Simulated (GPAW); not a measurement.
# CuHO: spin states calculation (part 2 of 2)

Continued. System: CuHO, SMILES [OH][Cu]. Method: PBE/plane waves, scalar-relativistic datasets (GPAW 26.7.0). The run did not end well. The geometry comes from this level: GFN2-xTB.

Geometry of the input (Å):
```
O  0.0000  0.0000  0.0000
Cu 1.7425  0.0000  0.0000
H  -0.3775  0.8771  0.0000
```

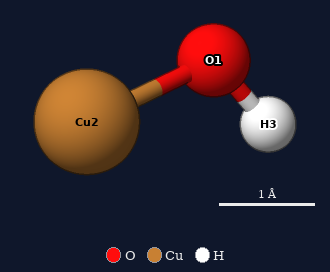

Figure 1. The structure (ball-and-stick view, seen at a tilt; atoms are numbered from 1 in the order of the input). Sticks mark near contacts.

## The program's output, continued
```
Plane wave coefficients: 14284
Cutoff: 450.00000000000006 eV

Spin-components: 2 (collinear spins)
Bands:           14
Projectors:      14
Spin-degeneracy: 1
Datatype:        float64

  Storage: CPU
  Wave functions: 6_399_232 bytes (6_399_232 per core)
  Projectors: 5_942_144 bytes (5_942_144 per core)

Parallelization:
  kpt:    1
  domain: 1
  band:   1

Density:
  Valence electrons: 18.0
  Components: 2
  Grid points: [60 54 49]
  Charge: 0.0  # |e|

Potential:
  Grid points: [60 54 49]

species:
  O:
    name:    Oxygen
    Z:       8.0
    valence: 6
    core:    2
    charge:  0.0  # [|e|]
    file:    O.PBE.gz
    compensation charges:
      type: gauss
      rc: 0.21  # [Å]
      lmax: 2
    cutoffs:
      filter: 1.17  # [Å]
      core: 0.83  # [Å]
    projectors
    | kind |    occ | energy [eV] | rcut [Å] |
    |------|--------|-------------|----------|
    |   2s |  2.000 |     -23.961 |    0.688 |
    |   2p |  4.000 |      -9.029 |    0.598 |
    |    s |        |       3.251 |    0.688 |
    |    p |        |      18.182 |    0.598 |
    |    d |        |       0.000 |    0.619 |

    Using partial waves for O as LCAO basis

  Cu:
    name:    Copper
    Z:       29.0
    valence: 11
    core:    18
    charge:  0.0  # [|e|]
    file:    Cu.PBE.gz
    compensation charges:
      type: gauss
      rc: 0.33  # [Å]
      lmax: 2
    cutoffs:
      filter: 2.06  # [Å]
      core: 2.43  # [Å]
    projectors
    | kind |    occ | energy [eV] | rcut [Å] |
    |------|--------|-------------|----------|
    |   4s |  1.000 |      -4.609 |    1.164 |
    |   4p |  0.000 |      -0.698 |    1.164 |
    |   3d | 10.000 |      -5.039 |    1.058 |
    |    s |        |      22.603 |    1.164 |
    |    p |        |      26.513 |    1.164 |
    |    d |        |      22.172 |    1.058 |

    Using partial waves for Cu as LCAO basis

  H:
    name:    Hydrogen
    Z:       1.0
    valence: 1
    core:    0
    charge:  0.0  # [|e|]
    file:    H.PBE.gz
    compensation charges:
      type: gauss
      rc: 0.15  # [Å]
      lmax: 2
    cutoffs:
      filter: 0.85  # [Å]
      core: 0.53  # [Å]
    projectors
    | kind |    occ | energy [eV] | rcut [Å] |
    |------|--------|-------------|----------|
    |   1s |  1.000 |      -6.494 |    0.476 |
    |    s |        |      20.717 |    0.476 |
    |    p |        |       0.000 |    0.476 |

    Using partial waves for H as LCAO basis

Reference energy: -47074.794304  # eV

eigensolver:
  PPCG
  Converge bands: occupied
  niter=2

density mixing:
  MSR1-Mixer
  Pratt-step length: 0.05
  Maximum mixing coefficient: 0.75
  Old densities: 10
  SVD Regularization: 0.005
  Good broyden scale: 1.0
  Trust region scale: 1.0
  Backstep threshold: 4.0
  History deletion threshold: 6.0
  Fourier metric: weight=20.0, sigma=0.015

occupation numbers:
  Fixed magnetic moment: 2.000
  Fermi-Dirac:
    width: 0.0200  # eV

poisson solver:
  ecut: 3600.0000000000005  # eV

xc functional:
  name: PBE with 2 nearest neighbor stencil

Initialization done in: 0.897 s

convergence criteria:
- Maximum [total energy] change in last 3 cyles: 0.0005 eV / valence electron
- Maximum integral of absolute [dens]ity change: 0.0001 electrons / valence electron
- Maximum integral of absolute [eigenst]ate change: 4e-08 eV^2 / valence electron
maximum number of iterations: 150

SCF iterations
|iter     |     time |      energy | eigst |  dens |  magmom |
|---------|----------|-------------|-------|-------|---------|
|iter:   1| 00:00:09 |  -11.637961 | +0.51 |       |  +1.9907|
|iter:   2| 00:00:10 |  -10.354940 | -1.14 | -0.54 |  +1.9911|
|iter:   3| 00:00:11 |   -8.587404 | -0.55 | -0.60 |  +1.9940|
|iter:   4| 00:00:12 |   -8.592904 | -1.56 | -0.84 |  +1.9947|
|iter:   5| 00:00:13 |   -8.948353 | -1.31 | -0.91 |  +1.9978|
|iter:   6| 00:00:14 |   -8.706811 | -1.69 | -0.89 |  +1.9988|
|iter:   7| 00:00:15 |   -8.695709 | -2.58 | -1.32 |  +1.9998|
|iter:   8| 00:00:16 |   -8.704373 | -3.40 | -1.90 |  +2.0000|
|iter:   9| 00:00:17 |   -8.723121 | -3.55 | -1.71 |  +2.0000|
|iter:  10| 00:00:19 |   -8.729557 | -4.29 | -1.36 |  +2.0000|
|iter:  11| 00:00:20 |   -8.723844c| -2.80 | -1.33 |  +1.9999|
|iter:  12| 00:00:21 |   -8.735994 | -2.90 | -1.73 |  +2.0001|
|iter:  13| 00:00:22 |   -8.742153 | -3.29 | -1.32 |  +2.0001|
|iter:  14| 00:00:23 |   -8.757044 | -2.21 | -1.39 |  +2.0000|
|iter:  15| 00:00:24 |   -8.723280 | -2.47 | -1.77 |  +2.0000|
|iter:  16| 00:00:25 |   -8.726140 | -3.60 | -1.64 |  +2.0000|
|iter:  17| 00:00:27 |   -8.711808 | -3.68 | -1.49 |  +2.0000|
|iter:  18| 00:00:28 |   -8.721485 | -4.00 | -1.77 |  +2.0000|
|iter:  19| 00:00:29 |   -8.721072 | -4.24 | -1.56 |  +2.0000|
|iter:  20| 00:00:30 |   -8.722077c| -3.52 | -1.52 |  +1.9999|
|iter:  21| 00:00:31 |   -8.716817c| -3.80 | -1.70 |  +1.9999|
|iter:  22| 00:00:32 |   -8.729055 | -2.95 | -1.67 |  +2.0000|
|iter:  23| 00:00:33 |   -8.726596 | -3.42 | -1.84 |  +2.0000|
|iter:  24| 00:00:35 |   -8.740973 | -3.82 | -1.55 |  +2.0000|
|iter:  25| 00:00:36 |   -8.712334 | -3.00 | -1.44 |  +1.9999|
|iter:  26| 00:00:37 |   -8.703817 | -2.88 | -1.98 |  +2.0000|
|iter:  27| 00:00:38 |   -8.720042 | -2.60 | -1.74 |  +2.0000|
|iter:  28| 00:00:39 |   -8.705604 | -2.75 | -1.89 |  +1.9999|
|iter:  29| 00:00:40 |   -8.697865 | -2.84 | -1.70 |  +1.9999|
|iter:  30| 00:00:41 |   -8.695344 | -3.00 | -1.93 |  +2.0000|
|iter:  31| 00:00:42 |   -8.702441c| -2.61 | -1.86 |  +2.0000|
|iter:  32| 00:00:43 |   -8.695989c| -2.86 | -1.83 |  +2.0000|
|iter:  33| 00:00:45 |   -8.691088 | -2.98 | -1.85 |  +2.0000|
|iter:  34| 00:00:46 |   -8.704881 | -2.41 | -1.75 |  +2.0000|
|iter:  35| 00:00:47 |   -8.702215 | -3.30 | -2.09 |  +2.0000|
|iter:  36| 00:00:48 |   -8.698081c| -3.01 | -1.77 |  +2.0000|
|iter:  37| 00:00:49 |   -8.696622c| -3.69 | -1.80 |  +2.0000|
|iter:  38| 00:00:50 |   -8.699221c| -3.88 | -1.77 |  +2.0000|
|iter:  39| 00:00:51 |   -8.702743c| -3.08 | -1.69 |  +2.0000|
|iter:  40| 00:00:53 |   -8.712699 | -2.91 | -1.92 |  +2.0000|
|iter:  41| 00:00:54 |   -8.698018 | -2.51 | -1.75 |  +2.0000|
|iter:  42| 00:00:55 |   -8.700825 | -3.30 | -1.95 |  +2.0000|
|iter:  43| 00:00:56 |   -8.701899c| -4.10 | -1.95 |  +2.0000|
|iter:  44| 00:00:57 |   -8.695961c| -2.71 | -1.76 |  +2.0000|
|iter:  45| 00:00:58 |   -8.696971c| -3.78 | -1.88 |  +2.0000|
|iter:  46| 00:00:59 |   -8.694093c| -3.35 | -1.75 |  +2.0000|
|iter:  47| 00:01:01 |   -8.733659 | -1.98 | -1.74 |  +2.0000|
|iter:  48| 00:01:02 |   -8.698039 | -2.53 | -1.58 |  +2.0000|
|iter:  49| 00:01:03 |   -8.691018 | -2.87 | -1.86 |  +2.0000|
|iter:  50| 00:01:04 |   -8.698528c| -2.93 | -1.85 |  +2.0000|
|iter:  51| 00:01:05 |   -8.695330c| -3.13 | -1.80 |  +2.0000|
|iter:  52| 00:01:06 |   -8.706967 | -2.49 | -1.93 |  +2.0000|
|iter:  53| 00:01:07 |   -8.688276 | -2.21 | -1.69 |  +2.0000|
|iter:  54| 00:01:08 |   -8.704648 | -2.34 | -1.77 |  +2.0000|
|iter:  55| 00:01:10 |   -8.702382 | -4.13 | -1.65 |  +2.0000|
|iter:  56| 00:01:11 |   -8.714412 | -3.26 | -1.68 |  +2.0000|
|iter:  57| 00:01:12 |   -8.696860 | -2.75 | -1.80 |  +2.0000|
|iter:  58| 00:01:13 |   -8.696996 | -3.86 | -1.91 |  +2.0000|
|iter:  59| 00:01:14 |   -8.688519c| -2.64 | -1.77 |  +2.0000|
|iter:  60| 00:01:15 |   -8.689270c| -4.15 | -1.68 |  +2.0000|
|iter:  61| 00:01:16 |   -8.711244 | -2.10 | -1.64 |  +2.0000|
|iter:  62| 00:01:17 |   -8.703906 | -3.01 | -1.86 |  +2.0000|
|iter:  63| 00:01:19 |   -8.715793 | -2.80 | -1.71 |  +2.0000|
|iter:  64| 00:01:20 |   -8.697049 | -2.27 | -1.63 |  +2.0000|
|iter:  65| 00:01:21 |   -8.678406 | -2.10 | -1.94 |  +2.0000|
|iter:  66| 00:01:22 |   -8.716697 | -1.84 | -1.53 |  +2.0000|
|iter:  67| 00:01:23 |   -8.699138 | -2.99 | -1.77 |  +2.0000|
|iter:  68| 00:01:24 |   -8.716443 | -2.25 | -1.71 |  +2.0000|
|iter:  69| 00:01:25 |   -8.699860 | -2.37 | -1.87 |  +2.0000|
|iter:  70| 00:01:26 |   -8.714600 | -2.80 | -1.70 |  +2.0000|
|iter:  71| 00:01:28 |   -8.714294 | -2.97 | -1.48 |  +2.0000|
|iter:  72| 00:01:29 |   -8.729027 | -2.74 | -1.81 |  +2.0000|
|iter:  73| 00:01:30 |   -8.706800 | -2.99 | -1.37 |  +2.0000|
|iter:  74| 00:01:31 |   -8.698611 | -2.57 | -2.15 |  +2.0000|
|iter:  75| 00:01:32 |   -8.706570c| -2.86 | -1.65 |  +2.0000|
|iter:  76| 00:01:33 |   -8.694252 | -2.50 | -1.64 |  +2.0000|
|iter:  77| 00:01:34 |   -8.679171 | -2.34 | -1.84 |  +2.0000|
|iter:  78| 00:01:35 |   -8.705953 | -1.83 | -1.57 |  +2.0000|
|iter:  79| 00:01:36 |   -8.680727 | -1.87 | -2.02 |  +2.0000|
|iter:  80| 00:01:38 |   -8.721724 | -1.71 | -1.54 |  +2.0000|
|iter:  81| 00:01:39 |   -8.739736 | -2.91 | -1.48 |  +2.0000|
|iter:  82| 00:01:40 |   -8.713173 | -2.42 | -1.37 |  +2.0000|
|iter:  83| 00:01:41 |   -8.713455 | -3.08 | -1.83 |  +2.0000|
|iter:  84| 00:01:42 |   -8.719138c| -3.03 | -1.47 |  +2.0000|
|iter:  85| 00:01:43 |   -8.698805 | -2.71 | -1.73 |  +2.0000|
|iter:  86| 00:01:44 |   -8.695323 | -3.34 | -1.64 |  +2.0000|
|iter:  87| 00:01:45 |   -8.702245c| -2.77 | -1.68 |  +2.0000|
|iter:  88| 00:01:47 |   -8.692795 | -2.73 | -1.58 |  +2.0000|
|iter:  89| 00:01:48 |   -8.671864 | -2.22 | -1.75 |  +2.0000|
|iter:  90| 00:01:49 |   -8.724991 | -1.54 | -1.49 |  +2.0000|
|iter:  91| 00:01:50 |   -8.718780 | -2.94 | -1.68 |  +2.0000|
|iter:  92| 00:01:51 |   -8.726809c| -3.30 | -1.43 |  +2.0000|
|iter:  93| 00:01:52 |   -8.745372 | -3.12 | -1.41 |  +2.0000|
|iter:  94| 00:01:53 |   -8.778101 | -2.63 | -1.38 |  +2.0000|
|iter:  95| 00:01:54 |   -8.711549 | -2.01 | -1.46 |  +2.0000|
|iter:  96| 00:01:55 |   -8.698615 | -2.42 | -1.57 |  +2.0000|
|iter:  97| 00:01:57 |   -8.697333 | -3.69 | -1.68 |  +2.0000|
|iter:  98| 00:01:58 |   -8.701573c| -3.14 | -1.67 |  +2.0000|
|iter:  99| 00:01:59 |   -8.705740c| -3.83 | -1.71 |  +2.0000|
|iter: 100| 00:02:00 |   -8.696883c| -2.85 | -1.56 |  +2.0000|
|iter: 101| 00:02:01 |   -8.691309 | -2.84 | -1.99 |  +2.0000|
|iter: 102| 00:02:02 |   -8.682747 | -3.14 | -1.70 |  +2.0000|

timing:  # [seconds]
  Total: 122.695  # ━━━━━━━━━━━━━━━━━━━━━━━━━━━━━━━━━━━━━━━━━━━━━━━━━━━━━━━━━
  Init:    0.618  # ╸
  SCF:     6.745  # ━━━

Max RSS: 770.242  # MiB
|iter: 103| 00:02:03 |   -8.695328 | -2.72 | -1.69 |  +2.0000|
|iter: 104| 00:02:04 |   -8.701800 | -2.78 | -2.03 |  +2.0000|
|iter: 105| 00:02:05 |   -8.694382c| -2.78 | -1.65 |  +2.0000|
|iter: 106| 00:02:07 |   -8.683317 | -2.77 | -1.69 |  +2.0000|
|iter: 107| 00:02:08 |   -8.708519 | -2.04 | -1.71 |  +2.0000|
|iter: 108| 00:02:09 |   -8.724025 | -2.70 | -1.99 |  +2.0000|
|iter: 109| 00:02:10 |   -8.704144 | -2.57 | -1.42 |  +2.0000|
|iter: 110| 00:02:11 |   -8.702053 | -3.61 | -2.12 |  +2.0000|
|iter: 111| 00:02:12 |   -8.690291 | -2.49 | -1.60 |  +2.0000|
|iter: 112| 00:02:13 |   -8.702598 | -2.49 | -1.81 |  +2.0000|
|iter: 113| 00:02:14 |   -8.692204 | -2.64 | -1.64 |  +2.0000|
|iter: 114| 00:02:15 |   -8.702805 | -2.58 | -1.87 |  +2.0000|
|iter: 115| 00:02:16 |   -8.692233 | -2.50 | -1.70 |  +2.0000|
|iter: 116| 00:02:17 |   -8.713698 | -2.09 | -1.65 |  +2.0000|
|iter: 117| 00:02:19 |   -8.695600 | -2.31 | -1.91 |  +2.0000|
|iter: 118| 00:02:20 |   -8.710744 | -2.51 | -1.94 |  +2.0000|
|iter: 119| 00:02:21 |   -8.713426 | -2.83 | -1.54 |  +2.0000|
|iter: 120| 00:02:22 |   -8.721895 | -2.58 | -1.82 |  +2.0000|
|iter: 121| 00:02:23 |   -8.697109 | -2.28 | -1.46 |  +2.0000|
|iter: 122| 00:02:24 |   -8.697456 | -3.73 | -1.99 |  +2.0000|
|iter: 123| 00:02:25 |   -8.705450c| -2.69 | -1.69 |  +2.0000|
|iter: 124| 00:02:26 |   -8.690546 | -2.25 | -1.81 |  +2.0000|
|iter: 125| 00:02:27 |   -8.660187 | -2.12 | -1.76 |  +2.0000|
|iter: 126| 00:02:28 |   -8.708353 | -1.58 | -1.43 |  +2.0000|
|iter: 127| 00:02:30 |   -8.705193 | -3.00 | -2.12 |  +2.0000|
|iter: 128| 00:02:31 |   -8.735782 | -2.36 | -1.57 |  +2.0000|
|iter: 129| 00:02:32 |   -8.710490 | -2.68 | -1.43 |  +2.0000|
|iter: 130| 00:02:33 |   -8.701464 | -3.07 | -1.51 |  +2.0000|
|iter: 131| 00:02:34 |   -8.713165 | -2.69 | -1.66 |  +2.0000|
|iter: 132| 00:02:35 |   -8.697808 | -2.51 | -1.61 |  +2.0000|
|iter: 133| 00:02:36 |   -8.684270 | -2.28 | -1.77 |  +2.0000|
|iter: 134| 00:02:37 |   -8.696775 | -2.53 | -1.62 |  +2.0000|
|iter: 135| 00:02:38 |   -8.695060 | -4.13 | -1.74 |  +2.0000|
|iter: 136| 00:02:39 |   -8.689952c| -3.17 | -1.77 |  +2.0000|
|iter: 137| 00:02:40 |   -8.691268c| -4.59 | -1.71 |  +2.0000|
|iter: 138| 00:02:41 |   -8.697033c| -2.91 | -1.71 |  +2.0000|
|iter: 139| 00:02:42 |   -8.705501 | -2.84 | -1.84 |  +2.0000|
|iter: 140| 00:02:44 |   -8.699360c| -3.23 | -1.60 |  +2.0000|
|iter: 141| 00:02:45 |   -8.703608c| -3.52 | -1.70 |  +2.0000|
|iter: 142| 00:02:46 |   -8.724475 | -2.40 | -1.64 |  +2.0000|
|iter: 143| 00:02:47 |   -8.705394 | -2.70 | -1.58 |  +2.0000|
|iter: 144| 00:02:48 |   -8.695113 | -2.44 | -1.93 |  +2.0000|
|iter: 145| 00:02:49 |   -8.684275 | -2.52 | -1.84 |  +2.0000|
|iter: 146| 00:02:50 |   -8.682856 | -3.93 | -1.63 |  +2.0000|
|iter: 147| 00:02:51 |   -8.677904c| -3.65 | -1.60 |  +2.0000|
|iter: 148| 00:02:52 |   -8.709758 | -2.00 | -1.55 |  +2.0000|
|iter: 149| 00:02:53 |   -8.698271 | -3.21 | -1.87 |  +2.0000|
|iter: 150| 00:02:55 |   -8.687238 | -2.55 | -1.77 |  +2.0000|
gpaw.KohnShamConvergenceError
```

## What the run reported

| quantity | value |
| --- | --- |
| outcome | not converged |
| wall time | 2.9 min |
| peak memory | 0.75 GiB |

## What went wrong

The run did not converge. Its last values aren't those of a finished run.

Hardware used: one thread of Arm Neoverse V2. The host was shared with other jobs.
